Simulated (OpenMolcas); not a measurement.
**C2H6AlCl (dimethylaluminum chloride), step by step**

Aim: a single-point energy (HF/ANO-RCC-MB), then the energy (CASSCF(2,2)/ANO-RCC-VDZP), then an energy scan (CASPT2(2,2)/ANO-RCC-VDZP), then an energy scan (SC-NEVPT2(2,2)/ANO-RCC-VDZP), then the energy along one coordinate (MC-PDFT[tPBE](2,2)/ANO-RCC-VDZP) of C2H6AlCl (dimethylaluminum chloride). 

The calculation is run with OpenMolcas 26.06.

### Step 1. The molecule

C2H6AlCl: 10 atoms, total charge 0, spin state singlet. As SMILES, `[CH3][Al]([CH3])[Cl]`. Geometry: relaxed at PBE0-D4/def2-TZVP.

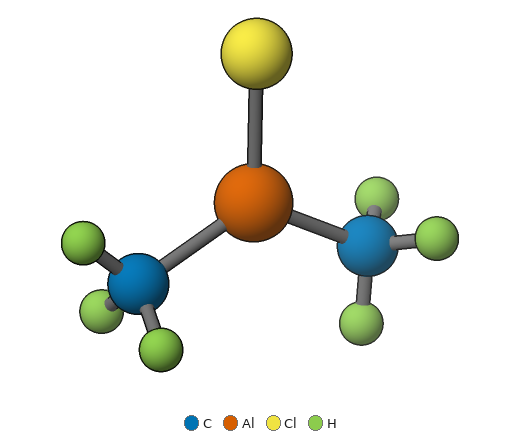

The structure, seen from a chosen angle (carbon blue, aluminium orange, chlorine yellow, hydrogen green).

### Step 2. The energy at HF/ANO-RCC-MB (DKH2) (run 1)

Contents of geom.xyz:

```xyz
10

C     -0.517700     1.358200    -0.989200
Al    -0.252300    -0.446600    -0.322400
C      0.742200    -0.932200     1.273500
Cl    -1.112300    -2.038200    -1.415400
H     -1.121400     1.383800    -1.898300
H     -1.010200     1.981400    -0.235400
H      0.443800     1.835600    -1.206000
H      0.102400    -1.471200     1.979300
H      1.158700    -0.063300     1.788800
H      1.566900    -1.607500     1.025200
```

Contents of step1.input:

```
* C2H6AlCl Hartree-Fock
>>> EXPORT MOLCAS_PRINT=2

&GATEWAY
  Coord = geom.xyz
  Basis = ANO-RCC-MB
  Group = NoSym

&SEWARD

&SCF
  PrOrbitals = 0

&LOCALISATION
  Occupied
  Freeze
  Pipek-Mezey

&LOCALISATION
  FileOrb = $Project.LocOrb
  Virtual
  Pipek-Mezey
```

The run is started by

```sh
$ export MOLCAS_MEM=1860
$ pymolcas step1.input > step1.log
```

What it wrote:

```text
--- Start Module: gateway ---
[...]
--- Stop Module: gateway /rc=_RC_ALL_IS_WELL_ ---
[...]
      Basis functions           34
[...]
       Convergence after   8 Iterations
[...]
::    Total SCF energy                               -782.4755400285
[...]
      Total spin, S                                     0.0000000000
[...]
      Total electronic charge=   48.000000
      Total            charge=   -0.000000
[...]
      Dipole Moment (debye):
      Origin of the operator (angstrom)=   -0.4550   -0.8276   -0.5796
                   X=  1.1981E+00               Y=  2.2063E+00               Z=  1.5240E+00           Total=  2.9370E+00
      Quadrupole Moment (debye*angstrom):
[...]
--- Start Module: localisation ---
[...]
--- Stop Module: localisation /rc=_RC_ALL_IS_WELL_ ---
--- Start Module: localisation ---
[...]
--- Stop Module: localisation /rc=_RC_ALL_IS_WELL_ ---
[...]
```

Run time: 8.4 s. Hardware: 1 thread of AMD EPYC 7R43 (Zen 3), shared host; peak memory 0.38 GiB.

### Step 3. The energy at CASSCF(2,2)/ANO-RCC-VDZP (DKH2, RICD fitting) (run 2)

geom.xyz is that of step 2.

Contents of step2.inp:

```
&GATEWAY
 Coord = geom.xyz
 Basis = ANO-RCC-MB
 Group = NoSym

&SEWARD

&RASSCF
 FileOrb = $CurrDir/step1.LocOrb
 Alter = 2
 1 21 24
 1 25 28
 Spin = 1
 Nactel = 2 0 0
 Inactive = 23
 Ras2 = 2
 OrbListing = Nothing
>>> COPY $Project.RunFile RUNFIL1
>>> COPY $Project.RasOrb INPORB

&GATEWAY
 Coord = geom.xyz
 Basis = ANO-RCC-VDZP
 Group = NoSym
 RICD

&SEWARD
>>> COPY $Project.RunFile RUNFIL2

&EXPBAS

&RASSCF
 FileOrb = $Project.ExpOrb
 Spin = 1
 Nactel = 2 0 0
 Inactive = 23
 Ras2 = 2
 OrbListing = Nothing
 OrbAppear = Compact
```

The run is started by

```sh
$ export MOLCAS_MEM=1860
$ pymolcas step2.inp > step2.log
```

What it wrote:

```text
--- Start Module: gateway ---
[...]
--- Stop Module: gateway /rc=_RC_ALL_IS_WELL_ ---
[...]
      Basis functions           34
[...]
      Number of active orbitals                  2
[...]
      Spin quantum number                      0.0
[...]
      Active orbitals                            2
[...]
      Number of CSFs                             3
[...]
      Number of root(s) required                 1
[...]
      Convergence after 11 iterations
[...]
      printout of CI-coefficients larger than  0.05 for root  1
      energy=    -782.486584
      conf/sym  11     Coeff  Weight
             1  20   0.99465 0.98933
             3  02  -0.10328 0.01067
      Natural orbitals and occupation numbers for root  1
      sym 1:   1.978668   0.021332
      ************************************************************************************************************************
      *                                                    Final results                                                     *
[...]
::    RASSCF root number  1 Total energy:   -782.48658425
[...]
      Basis functions           94
[...]
--- Start Module: expbas ---
[...]
--- Stop Module: expbas /rc=_RC_ALL_IS_WELL_ ---
--- Start Module: rasscf ---
[...]
      Convergence after 11 iterations
[...]
      Natural orbitals and occupation numbers for root  1
      sym 1:   1.981781   0.018219
      ************************************************************************************************************************
      *                                                    Final results                                                     *
[...]
::    RASSCF root number  1 Total energy:   -782.67463928
[...]
      Total electronic charge=   48.000000
      Total            charge=   -0.000000
[...]
      Dipole Moment (debye):
      Origin of the operator (angstrom)=   -0.4550   -0.8276   -0.5796
                   X=  9.2376E-01               Y=  1.8349E+00               Z=  1.1562E+00           Total=  2.3573E+00
      Quadrupole Moment (debye*angstrom):
[...]
--- Stop Module: rasscf /rc=_RC_ALL_IS_WELL_ ---
[...]
```

Run time: 20 s. Hardware: 1 thread of AMD EPYC 7R43 (Zen 3), shared host; peak memory 0.38 GiB.

### Step 4. The energy along one coordinate at CASPT2(2,2)/ANO-RCC-VDZP (DKH2, RICD fitting, ipea shift 0.25 Eh, pt2 variant SS) (run 3)

Contents of step3.input:

```
>>> COPY $CurrDir/step2.RasOrb $Project.RasOrb
>>> ForEach K in (1, 2, 3, 4, 5, 6, 7, 8, 9)

&GATEWAY
 COORD=$CurrDir/point$K.xyz
 BASIS=ANO-RCC-VDZP
 GROUP=NoSym
 RICD

&SEWARD

&RASSCF
 FILEORB=$Project.RasOrb
 SPIN=1
 NACTEL=2 0 0
 INACTIVE=23
 RAS2=2
 ORBLISTING=Nothing
 ORBAPPEAR=Compact

&CASPT2
 IMAGINARY=0.2
 FROZEN=12
>>> EndDo
```

The run is started by

```sh
$ export MOLCAS_MEM=1860
$ pymolcas step3.input > step3.log
```

What it wrote:

```text
[...]
      Basis functions           94
[...]
      Number of active orbitals                  2
[...]
      Spin quantum number                      0.0
[...]
      Active orbitals                            2
[...]
      Number of CSFs                             3
[...]
      Number of root(s) required                 1
[...]
      Convergence after 13 iterations
[...]
      printout of CI-coefficients larger than  0.05 for root  1
      energy=    -782.655088
      conf/sym  11     Coeff  Weight
             1  20   0.99675 0.99351
             3  02  -0.08055 0.00649
      Natural orbitals and occupation numbers for root  1
      sym 1:   1.987023   0.012977
      ************************************************************************************************************************
      *                                                    Final results                                                     *
[...]
::    RASSCF root number  1 Total energy:   -782.65508839
[...]
      E2 (Variational):          -0.4947542633
[...]
::    CASPT2 Root  1     Total energy:   -783.14984265
[...]
      Convergence after 12 iterations
[...]
      Natural orbitals and occupation numbers for root  1
      sym 1:   1.981791   0.018209
      ************************************************************************************************************************
      *                                                    Final results                                                     *
[...]
      Convergence after 10 iterations
[...]
      Natural orbitals and occupation numbers for root  1
      sym 1:   1.711964   0.288036
      ************************************************************************************************************************
      *                                                    Final results                                                     *
[...]
      Convergence after 10 iterations
[...]
      Natural orbitals and occupation numbers for root  1
      sym 1:   1.446640   0.553360
      ************************************************************************************************************************
      *                                                    Final results                                                     *
[...]
      Convergence after  8 iterations
[...]
      Natural orbitals and occupation numbers for root  1
      sym 1:   1.190686   0.809314
      ************************************************************************************************************************
      *                                                    Final results                                                     *
[...]
::    RASSCF root number  1 Total energy:   -782.55375851
[...]
::    CASPT2 Root  1     Total energy:   -783.02633647
[...]
      Convergence after  9 iterations
[...]
      Natural orbitals and occupation numbers for root  1
      sym 1:   1.046284   0.953716
      ************************************************************************************************************************
      *                                                    Final results                                                     *
[...]
::    RASSCF root number  1 Total energy:   -782.55252090
[...]
      Dipole Moment (debye):
      Origin of the operator (angstrom)=   -0.5417   -0.2381   -0.7973
                   X=  9.3955E-01               Y=  2.0454E+00               Z=  1.1486E+00           Total=  2.5270E+00
      Quadrupole Moment (debye*angstrom):
[...]
      E2 (Variational):          -0.4719826658
      Total energy:            -783.0245035697
[...]
      Reference weight:           0.84336
[...]
::    CASPT2 Root  1     Total energy:   -783.02450357
[...]
```

Wall time 2.3 min (1 thread of AMD EPYC 7R43 (Zen 3), shared host); peak memory 0.081 GiB.

The scan, from its lowest point:

| Al2–C1 (Å) | energy (kJ/mol) |
| --- | --- |
| 1.748 | 44.4 |
| 1.942 | 0.0 |
| 2.136 | 16.8 |
| 2.428 | 85.5 |
| 2.816 | 187.9 |
| 3.302 | 285.0 |
| 3.885 | 344.8 |
| 4.661 | 368.6 |
| 5.827 | 373.4 |

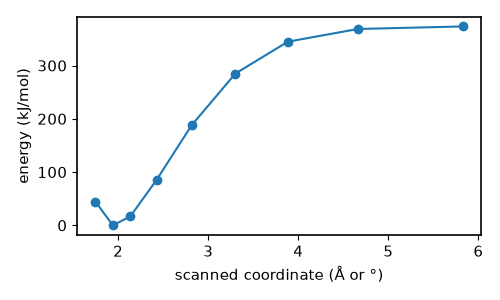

Energy along the scan.

### Step 5. The energy along one coordinate at SC-NEVPT2(2,2)/ANO-RCC-VDZP (DKH2, RICD fitting, pt2 variant SC-NEVPT2) (run 4)

Contents of step4.inp:

```
>>> COPY $CurrDir/step2.RasOrb $Project.RasOrb
>>> ForEach K in (1, 2, 3, 4, 5, 6, 7, 8, 9)

&gateway
 coord
 $CurrDir/point$K.xyz
 basis
 ANO-RCC-VDZP
 group
 NoSym
 ricd

&seward

&rasscf
 fileorb
 $Project.RasOrb
 spin
 1
 nactel
 2 0 0
 inactive
 23
 ras2
 2
 orblisting
 Nothing
 orbappear
 Compact

&caspt2
 sc-nevpt2
 frozen
 12
>>> EndDo
```

The run is started by

```sh
$ export MOLCAS_MEM=1860
$ pymolcas step4.inp > step4.log
```

What it wrote:

```text
--- Start Module: gateway ---
[...]
--- Stop Module: gateway /rc=_RC_ALL_IS_WELL_ ---
[...]
      Basis functions           94
[...]
      Number of active orbitals                  2
[...]
      Spin quantum number                      0.0
[...]
      Active orbitals                            2
[...]
      Number of CSFs                             3
[...]
      Number of root(s) required                 1
[...]
      Convergence after 13 iterations
[...]
      printout of CI-coefficients larger than  0.05 for root  1
      energy=    -782.655088
      conf/sym  11     Coeff  Weight
             1  20   0.99675 0.99351
             3  02  -0.08055 0.00649
      Natural orbitals and occupation numbers for root  1
      sym 1:   1.987023   0.012977
      ************************************************************************************************************************
      *                                                    Final results                                                     *
[...]
::    RASSCF root number  1 Total energy:   -782.65508839
[...]
      E2 (Variational):          -0.4909398965
[...]
::    SC-NEVPT2 Root  1     Total energy:   -783.14592947
[...]
      Convergence after 12 iterations
[...]
      Natural orbitals and occupation numbers for root  1
      sym 1:   1.981791   0.018209
      ************************************************************************************************************************
      *                                                    Final results                                                     *
[...]
      Convergence after 10 iterations
[...]
      Natural orbitals and occupation numbers for root  1
      sym 1:   1.711964   0.288036
      ************************************************************************************************************************
      *                                                    Final results                                                     *
[...]
      Convergence after 10 iterations
[...]
      Natural orbitals and occupation numbers for root  1
      sym 1:   1.446640   0.553360
      ************************************************************************************************************************
      *                                                    Final results                                                     *
[...]
      Convergence after  8 iterations
[...]
      Natural orbitals and occupation numbers for root  1
      sym 1:   1.190686   0.809314
      ************************************************************************************************************************
      *                                                    Final results                                                     *
[...]
::    RASSCF root number  1 Total energy:   -782.55375851
[...]
::    SC-NEVPT2 Root  1     Total energy:   -783.02343272
[...]
--- Start Module: rasscf ---
[...]
      Convergence after  9 iterations
[...]
      Natural orbitals and occupation numbers for root  1
      sym 1:   1.046284   0.953716
      ************************************************************************************************************************
      *                                                    Final results                                                     *
[...]
::    RASSCF root number  1 Total energy:   -782.55252090
[...]
      Total electronic charge=   48.000000
      Total            charge=   -0.000000
[...]
--- Stop Module: rasscf /rc=_RC_ALL_IS_WELL_ ---
[...]
      E2 (Variational):          -0.4691395434
      Total energy:            -783.0216604473
[...]
      Reference weight:           0.84271
[...]
::    SC-NEVPT2 Root  1     Total energy:   -783.02166045
[...]
```

It took 2.2 min on 1 thread of AMD EPYC 7R43 (Zen 3), shared host; peak memory 0.081 GiB.

The scan, from its lowest point:

| Al2–C1 (Å) | energy (kJ/mol) |
| --- | --- |
| 1.748 | 45.7 |
| 1.942 | 0.0 |
| 2.136 | 15.1 |
| 2.428 | 81.9 |
| 2.816 | 184.4 |
| 3.302 | 283.7 |
| 3.885 | 344.3 |
| 4.661 | 367.4 |
| 5.827 | 372.0 |

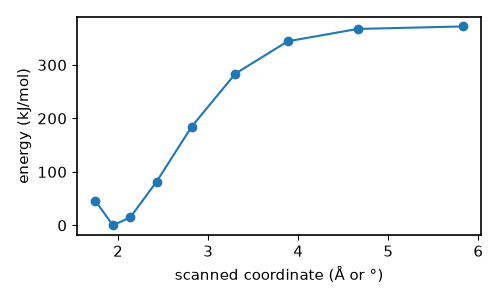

Energy along the scan.

### Step 6. The energy along one coordinate at MC-PDFT[tPBE](2,2)/ANO-RCC-VDZP (DKH2, RICD fitting) (run 5)

Contents of step5.inp:

```
* C2H6AlCl MC-PDFT
>>> EXPORT MOLCAS_PRINT=2
>>> COPY $CurrDir/step2.RasOrb $Project.RasOrb
>>> ForEach K in (1, 2, 3, 4, 5, 6, 7, 8, 9)

&GATEWAY
 Coord
 $CurrDir/point$K.xyz
 Basis
 ANO-RCC-VDZP
 Group
 NoSym
 RICD

&SEWARD

&RASSCF
 FileOrb
 $Project.RasOrb
 Spin
 1
 Nactel
 2 0 0
 Inactive
 23
 Ras2
 2
 OrbListing
 Nothing
 OrbAppear
 Compact

&MCPDFT
 KSDFT
 T:PBE
>>> EndDo
```

The run is started by

```sh
$ export MOLCAS_MEM=1860
$ pymolcas step5.inp > step5.log
```

What it wrote:

```text
--- Start Module: gateway ---
[...]
--- Stop Module: gateway /rc=_RC_ALL_IS_WELL_ ---
[...]
      Basis functions           94
[...]
      Number of active orbitals                  2
[...]
      Spin quantum number                      0.0
[...]
      Active orbitals                            2
[...]
      Number of CSFs                             3
[...]
      Number of root(s) required                 1
[...]
      Convergence after 13 iterations
[...]
      printout of CI-coefficients larger than  0.05 for root  1
      energy=    -782.655088
      conf/sym  11     Coeff  Weight
             1  20   0.99675 0.99351
             3  02  -0.08055 0.00649
      Natural orbitals and occupation numbers for root  1
      sym 1:   1.987023   0.012977
      ************************************************************************************************************************
      *                                                    Final results                                                     *
[...]
::    RASSCF root number  1 Total energy:   -782.65508839
[...]
::    MCPDFT root number  1 Total energy:   -783.99581402
[...]
      Convergence after 12 iterations
[...]
      Natural orbitals and occupation numbers for root  1
      sym 1:   1.981791   0.018209
      ************************************************************************************************************************
      *                                                    Final results                                                     *
[...]
      Convergence after 10 iterations
[...]
      Natural orbitals and occupation numbers for root  1
      sym 1:   1.711964   0.288036
      ************************************************************************************************************************
      *                                                    Final results                                                     *
[...]
      Convergence after 10 iterations
[...]
      Natural orbitals and occupation numbers for root  1
      sym 1:   1.446640   0.553360
      ************************************************************************************************************************
      *                                                    Final results                                                     *
[...]
      Convergence after  8 iterations
[...]
      Natural orbitals and occupation numbers for root  1
      sym 1:   1.190686   0.809314
      ************************************************************************************************************************
      *                                                    Final results                                                     *
[...]
::    RASSCF root number  1 Total energy:   -782.55375851
[...]
::    MCPDFT root number  1 Total energy:   -783.86108796
[...]
      Convergence after  9 iterations
[...]
      Natural orbitals and occupation numbers for root  1
      sym 1:   1.046284   0.953716
      ************************************************************************************************************************
      *                                                    Final results                                                     *
[...]
::    RASSCF root number  1 Total energy:   -782.55252090
[...]
      Total electronic charge=   48.000000
      Total            charge=   -0.000000
[...]
      Dipole Moment (debye):
      Origin of the operator (angstrom)=   -0.5417   -0.2381   -0.7973
                   X=  9.3955E-01               Y=  2.0454E+00               Z=  1.1486E+00           Total=  2.5270E+00
      Quadrupole Moment (debye*angstrom):
[...]
::    MCPDFT root number  1 Total energy:   -783.85958962
[...]
```

Wall time 2.7 min (1 thread of AMD EPYC 7R43 (Zen 3), shared host); peak memory 0.081 GiB.

The scan, from its lowest point:

| Al2–C1 (Å) | energy (kJ/mol) |
| --- | --- |
| 1.748 | 40.4 |
| 1.942 | 0.0 |
| 2.136 | 18.8 |
| 2.428 | 88.9 |
| 2.816 | 194.4 |
| 3.302 | 299.6 |
| 3.885 | 368.0 |
| 4.661 | 394.1 |
| 5.827 | 398.0 |

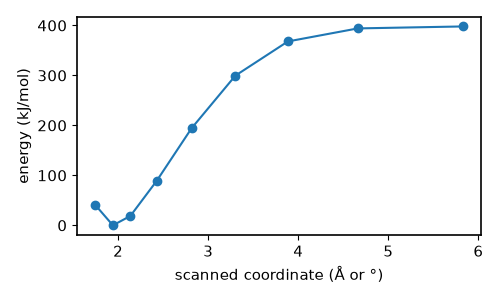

Energy along the scan.

### Step 7. What came out

| quantity | value |
| --- | --- |
| run 1, HF/ANO-RCC-MB: total energy | -782.47554 Eh |
| run 1, HF/ANO-RCC-MB: dipole moment | 2.94 D |
| run 1, HF/ANO-RCC-MB: HOMO energy | -11.62 eV |
| run 1, HF/ANO-RCC-MB: LUMO energy | 1.60 eV |
| run 1, HF/ANO-RCC-MB: HOMO–LUMO gap | 13.22 eV |
| run 2, CASSCF(2,2)/ANO-RCC-VDZP: total energy | -782.67464 Eh |
| run 2, CASSCF(2,2)/ANO-RCC-VDZP: dipole moment (CASSCF density) | 2.36 D |
| run 3, CASPT2(2,2)/ANO-RCC-VDZP: lowest energy of the scan | -783.16674 Eh |
| run 4, SC-NEVPT2(2,2)/ANO-RCC-VDZP: lowest energy of the scan | -783.16335 Eh |
| run 5, MC-PDFT[tPBE](2,2)/ANO-RCC-VDZP: lowest energy of the scan | -784.01120 Eh |

In words: Mulliken charges (run 2, CASSCF(2,2)/ANO-RCC-VDZP) run from -0.41 on Cl4 to +0.74 on Al2; they depend strongly on the basis.
